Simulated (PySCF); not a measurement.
**C2H10BGeNO2: NMR shifts and electronic excitations in gas and solvents**

Aim: compute the NMR shifts and electronic excitations of C2H10BGeNO2 (`C[N]([GeH3])CB(O)O`), and see what a dielectric continuum does where one was used.

The runs use PySCF 2.14.0, with density-fitted response routines of our own; the level of theory stands in each step. All values are computed, except where a source is named. Atoms count from 0, in the outputs and in this text.

**1. The starting structure**

17 atoms, charge 0, multiplicity 1; geometry from: GFN2-xTB. The atoms were then displaced at random by about 0.01 Å, so the start is not that level's minimum.

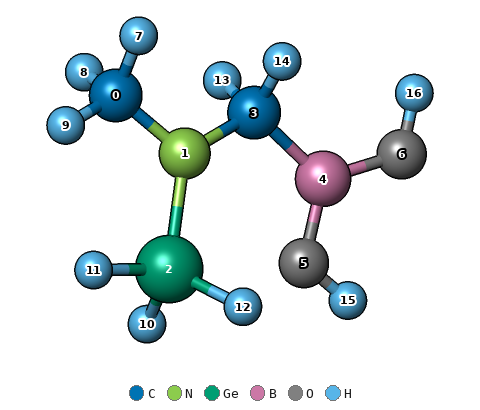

As it starts; carbon blue, nitrogen green, germanium teal, boron pink, oxygen grey, hydrogen blue, atoms numbered.

**2. Optimising the geometry at PBE0-D3(BJ)/def2-SVP**

Job settings and geometry (Å):

```
{"job": {"xc": "PBE0", "basis": "def2-SVP", "d3": "d3bj", "grid": 1, "shake": 0.01, "kind": "geom"}, "charge": 0, "multiplicity": 1}
C     -1.645990     1.333030    -0.326880
N     -0.699160     0.378530     0.107350
Ge    -1.238480    -1.295840     0.571810
C      0.683070     0.779270    -0.263250
B      1.742070    -0.367420    -0.073990
O      1.304820    -1.622090     0.073610
O      3.093820    -0.146720    -0.066920
H     -1.433230     2.341060     0.109980
H     -1.662640     1.487430    -1.402970
H     -2.665300     1.048560    -0.010710
H     -1.158720    -2.386880    -0.447970
H     -2.678620    -1.066780     0.884500
H     -0.600290    -1.716750     1.851020
H      0.652370     1.081000    -1.317110
H      0.917500     1.677040     0.301500
H      1.988700    -2.280730     0.182130
H      3.383560     0.769140    -0.161910
```

The run is started by

```bash
$ OMP_NUM_THREADS=1 python probes_run.py task.json out
```

This one command runs all jobs of the session in turn.

Output:

```text
step   0  E = -2388.27409530  max force = 0.036378
step   1  E = -2388.28298851  max force = 0.007222
step   2  E = -2388.28362950  max force = 0.004660
step   3  E = -2388.28379937  max force = 0.001822
step   4  E = -2388.28385465  max force = 0.000637
step   5  E = -2388.28384899  max force = 0.000942
step   6  E = -2388.28387745  max force = 0.000409
step   7  E = -2388.28388272  max force = 0.000327
optimisation converged
```

Run time: 97 s. Hardware: 1 thread of Intel Xeon Platinum 8375C at 2.90GHz, shared host; peak memory 0.7 GiB.

The steps of the relaxation:

```csv
step,energy from step 0 (eV),largest force component (eV/Å)
0,0.0000,1.8706
1,-0.2420,0.3714
2,-0.2594,0.2396
3,-0.2641,0.0937
4,-0.2656,0.0328
5,-0.2654,0.0484
6,-0.2662,0.0210
7,-0.2663,0.0168
```

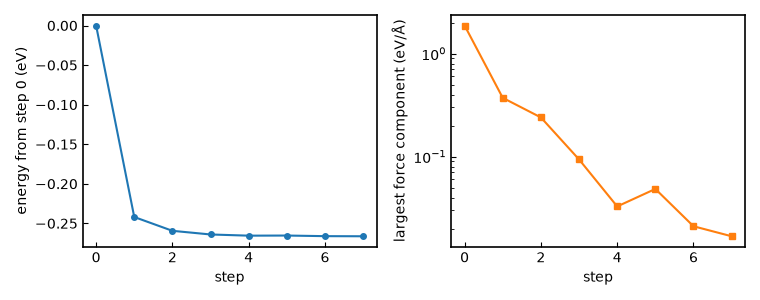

Energy and largest force along the relaxation.

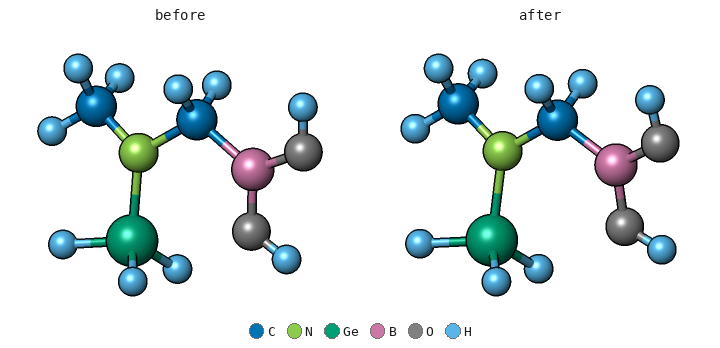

The geometry before (left) and after (right).

Close pairs (by a distance rule), those that changed most:

```csv
bond,before (Å),after (Å),change (Å)
Ge2–H11,1.491,1.545,+0.054
N1–C3,1.486,1.437,-0.049
Ge2–H12,1.490,1.540,+0.049
Ge2–H10,1.496,1.544,+0.048
C3–H14,1.086,1.115,+0.029
C0–N1,1.413,1.438,+0.025
C0–H8,1.087,1.111,+0.024
N1–Ge2,1.819,1.842,+0.023
```

The end geometry stands in the next job.

```csv
at the end point,value
point group (found at 0.08 Å tolerance),C1
"rotational constants (GHz, main isotopes)","2.645, 1.112, 0.812"
dipole moment (D),2.16
```

**3. Shielding tensors: PBE0/pcSseg-1 in acetonitrile**

Job settings and geometry (Å):

```
{"job": {"kind": "nmr", "xc": "PBE0", "basis": "pcSseg-1", "solvent": "acetonitrile", "pop": true}, "charge": 0, "multiplicity": 1}
C     -1.691489     1.311130    -0.371200
N     -0.726168     0.324238     0.030555
Ge    -1.299496    -1.331416     0.598840
C      0.626946     0.720100    -0.245843
B      1.788046    -0.332719    -0.057612
O      1.492726    -1.657595    -0.046283
O      3.098066     0.035098     0.045366
H     -1.497108     2.288084     0.116880
H     -1.682730     1.495699    -1.467008
H     -2.711536     1.006437    -0.095292
H     -1.221646    -2.445862    -0.466508
H     -2.788808    -1.081753     0.926522
H     -0.570383    -1.771331     1.881493
H      0.729906     1.044346    -1.311523
H      0.888411     1.638247     0.330505
H      2.271881    -2.212391     0.072744
H      3.227283     0.987443     0.061714
```

With the program's defaults for keys left out, this is: GIAO PBE0/pcSseg-1 NMR shielding, non-relativistic, IEF-PCM acetonitrile.

Output:

```text
coarse grid: 63160 points
cycle   1  E = -2388.3500424110  dE =  7.620e-02  |g| = 1.190e+00  |ddm| = 3.636e+00
cycle   2  E = -2388.2176647843  dE =  1.324e-01  |g| = 1.438e+00  |ddm| = 1.496e+00
cycle   3  E = -2388.5151751025  dE = -2.975e-01  |g| = 1.548e-01  |ddm| = 9.554e-01
cycle   4  E = -2388.5189512343  dE = -3.776e-03  |g| = 5.798e-02  |ddm| = 1.161e-01
cycle   5  E = -2388.5194111126  dE = -4.599e-04  |g| = 1.172e-02  |ddm| = 4.518e-02
cycle   6  E = -2388.5194369751  dE = -2.586e-05  |g| = 3.985e-03  |ddm| = 1.266e-02
cycle   7  E = -2388.5194397571  dE = -2.782e-06  |g| = 8.035e-04  |ddm| = 3.440e-03
final grid: 133792 points
cycle   8  E = -2388.5194582788  dE = -2.951e-09  |g| = 1.002e-03  |ddm| = 1.898e-03
cycle   9  E = -2388.5194581170  dE =  1.618e-07  |g| = 1.411e-03  |ddm| = 1.698e-03
cycle  10  E = -2388.5194584543  dE = -3.372e-07  |g| = 1.264e-04  |ddm| = 1.019e-03
cycle  11  E = -2388.5194584578  dE = -3.483e-09  |g| = 2.487e-05  |ddm| = 1.262e-04
cycle  12  E = -2388.5194584578  dE = -9.186e-11  |g| = 3.450e-06  |ddm| = 1.538e-05
converged SCF energy = -2388.5194584578

GIAO shielding tensors (ppm)
atom      isotropic    diamagn.    paramagn.     s11        s22        s33       span
  0 C      136.939     243.186    -106.247    108.106    117.964    184.747     76.641
  1 N      265.855     330.772     -64.916    205.679    278.838    313.049    107.369
  2 Ge    1442.239    2756.121   -1313.882   1324.974   1347.139   1654.605    329.631
  3 C      142.680     251.195    -108.515    118.414    124.123    185.504     67.091
  4 B       69.802     193.978    -124.176     51.762     65.713     91.929     40.167
  5 O      213.590     391.199    -177.609    115.979    241.547    283.244    167.264
  6 O      215.964     387.036    -171.072    103.616    267.062    277.215    173.599
  7 H       28.738      29.129      -0.391     24.458     25.635     36.121     11.662
  8 H       28.755      29.102      -0.346     24.234     26.086     35.945     11.712
  9 H       28.488      29.694      -1.206     23.042     27.312     35.110     12.068
 10 H       26.124      28.875      -2.750     19.973     21.813     36.587     16.615
 11 H       26.951      29.491      -2.540     20.489     23.327     37.036     16.547
 12 H       26.299      29.138      -2.838     20.170     22.460     36.267     16.097
 13 H       28.898      31.695      -2.797     24.742     27.209     34.744     10.003
 14 H       28.882      32.672      -3.791     23.878     27.405     35.363     11.485
 15 H       26.659      29.140      -2.481     20.324     22.400     37.251     16.927
 16 H       26.813      31.000      -4.187     19.952     24.490     35.998     16.046
```

Wall time 32 s (1 thread of Intel Xeon Platinum 8375C at 2.90GHz, shared host); peak memory 1 GiB.

Shifts follow as δ = σ(reference) − σ, with reference shieldings (ppm) from runs at the same level and on the same kind of geometry: 1H TMS 31.24, 13C TMS 185.5, 15N NH3 268.5, 17O H2O 343.0, 11B BF3·OEt2 101.4, 73Ge GeMe4 1329. The references are single molecules in the same continuum, so shifts against H2O, NH3, PH3, H3PO4 or CFCl3 are not on the usual liquid scales and can be off by tens of ppm. Atoms listed in one row are averaged.

```csv
atoms,environment,σ (ppm),δ (ppm)
C0,methyl carbon bonded to N,136.9,48.5
C3,sp3 CH2 bonded to B and N,142.7,42.8
"H10, H11, H12",hydrogen on a germanium bonded to N,26.46,4.78
"H15, H16",hydrogen on an oxygen bonded to B,26.74,4.50
"H7, H8, H9",hydrogen on a methyl carbon bonded to N,28.66,2.58
"H13, H14",hydrogen on an sp3 CH2 bonded to B and N,28.89,2.35
N1,"nitrogen bonded to 2 C, Ge",265.9,2.7
Ge2,"germanium bonded to N, 3 H",1442,-113
B4,"boron bonded to C, 2 O",69.8,31.6
"O5, O6","oxygen bonded to B, H",214.8,128.2
```

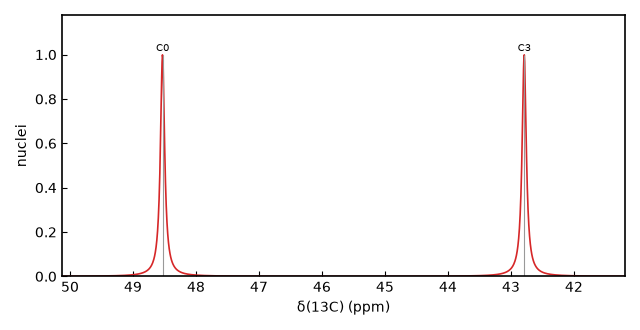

13C lines at the computed shifts, without couplings. Lines are broadened to a width of 0.08 ppm (Lorentzian).

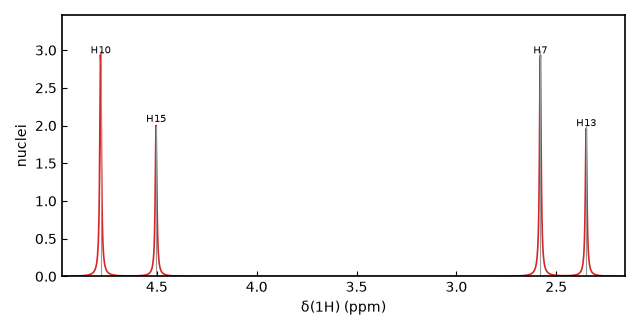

1H lines at the computed shifts, without couplings. Lines are broadened to a width of 0.01 ppm (Lorentzian).

Charges from the same density, by scheme (e):

```csv
atoms,Mulliken,IAO,Hirshfeld,ESP fit
C0,-0.07,-0.29,-0.08,-0.39
N1,-0.90,-0.46,-0.18,-0.10
Ge2,0.49,0.60,0.32,0.27
C3,-0.19,-0.32,-0.11,-0.40
B4,0.55,0.51,0.25,0.73
"O5, O6",-0.44,-0.56,-0.25,-0.73
```

Mulliken charges:

C0 -0.07; N1 -0.90; Ge2 0.49; C3 -0.19; B4 0.55; O5 -0.44; O6 -0.43; H7 0.10; H8 0.10; H9 0.12; H10 -0.05; H11 -0.04; H12 -0.04; H13 0.13; H14 0.12; H15 0.28; H16 0.27

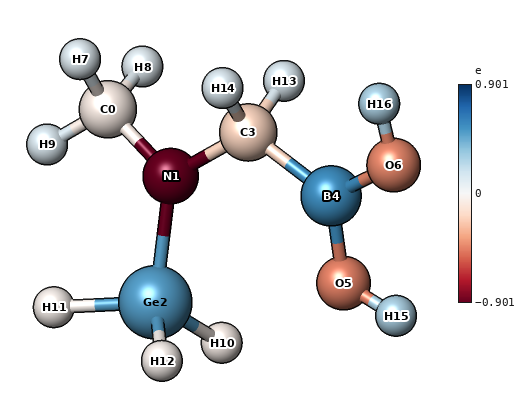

Mulliken charges, as colours on the atoms.

Mayer bond orders: C0–N1 0.97, N1–Ge2 0.83, N1–C3 0.93, C3–B4 0.97, B4–O5 1.20, B4–O6 1.24.

**4. Nuclear shieldings: PBE0/pcSseg-1 in methanol**

The job, as its differences from that of step 3:

```diff
@@ -1,2 +1,2 @@
-{"job": {"kind": "nmr", "xc": "PBE0", "basis": "pcSseg-1", "solvent": "acetonitrile", "pop": true}, "charge": 0, "multiplicity": 1}
+{"job": {"kind": "nmr", "xc": "PBE0", "basis": "pcSseg-1", "solvent": "methanol", "pop": false}, "charge": 0, "multiplicity": 1}
 C     -1.691489     1.311130    -0.371200
```

With the program's defaults for keys left out, this is: GIAO PBE0/pcSseg-1 NMR shielding, non-relativistic, IEF-PCM methanol.

Output:

```text
coarse grid: 63160 points
cycle   1  E = -2388.3499676310  dE =  7.628e-02  |g| = 1.190e+00  |ddm| = 3.636e+00
cycle   2  E = -2388.2175411177  dE =  1.324e-01  |g| = 1.438e+00  |ddm| = 1.497e+00
cycle   3  E = -2388.5151243117  dE = -2.976e-01  |g| = 1.548e-01  |ddm| = 9.556e-01
cycle   4  E = -2388.5189025596  dE = -3.778e-03  |g| = 5.799e-02  |ddm| = 1.161e-01
cycle   5  E = -2388.5193626571  dE = -4.601e-04  |g| = 1.173e-02  |ddm| = 4.520e-02
cycle   6  E = -2388.5193885636  dE = -2.591e-05  |g| = 3.986e-03  |ddm| = 1.267e-02
cycle   7  E = -2388.5193913463  dE = -2.783e-06  |g| = 8.038e-04  |ddm| = 3.441e-03
final grid: 133792 points
cycle   8  E = -2388.5194098740  dE = -2.873e-09  |g| = 1.003e-03  |ddm| = 1.899e-03
cycle   9  E = -2388.5194097120  dE =  1.620e-07  |g| = 1.412e-03  |ddm| = 1.699e-03
cycle  10  E = -2388.5194100497  dE = -3.376e-07  |g| = 1.265e-04  |ddm| = 1.019e-03
cycle  11  E = -2388.5194100531  dE = -3.497e-09  |g| = 2.488e-05  |ddm| = 1.264e-04
cycle  12  E = -2388.5194100532  dE = -7.503e-11  |g| = 3.450e-06  |ddm| = 1.538e-05
converged SCF energy = -2388.5194100532

GIAO shielding tensors (ppm)
atom      isotropic    diamagn.    paramagn.     s11        s22        s33       span
  0 C      136.935     243.185    -106.249    108.103    117.960    184.743     76.640
  1 N      265.854     330.770     -64.916    205.682    278.831    313.049    107.367
  2 Ge    1442.230    2756.121   -1313.890   1324.970   1347.130   1654.591    329.621
  3 C      142.677     251.193    -108.516    118.406    124.123    185.503     67.097
  4 B       69.802     193.979    -124.177     51.765     65.712     91.931     40.166
  5 O      213.573     391.193    -177.620    115.965    241.532    283.224    167.259
  6 O      215.956     387.031    -171.075    103.632    267.047    277.189    173.557
  7 H       28.739      29.129      -0.391     24.459     25.636     36.121     11.662
  8 H       28.755      29.102      -0.346     24.234     26.087     35.946     11.711
  9 H       28.488      29.694      -1.206     23.042     27.312     35.110     12.067
 10 H       26.124      28.873      -2.750     19.972     21.813     36.586     16.614
 11 H       26.951      29.491      -2.540     20.489     23.327     37.037     16.547
 12 H       26.299      29.137      -2.838     20.170     22.460     36.267     16.097
 13 H       28.899      31.696      -2.797     24.743     27.210     34.745     10.002
 14 H       28.883      32.674      -3.791     23.880     27.406     35.364     11.484
 15 H       26.661      29.141      -2.480     20.328     22.404     37.252     16.924
 16 H       26.818      31.003      -4.185     19.958     24.495     36.000     16.042
```

Wall time 28 s (1 thread of Intel Xeon Platinum 8375C at 2.90GHz, shared host); peak memory 1 GiB.

This run: δ C0 48.5, C3 42.8, N1 2.7, Ge2 -113, H10 4.78, H15 4.50 ppm (means over like atoms).

(Part 1 of 2 ends here.)
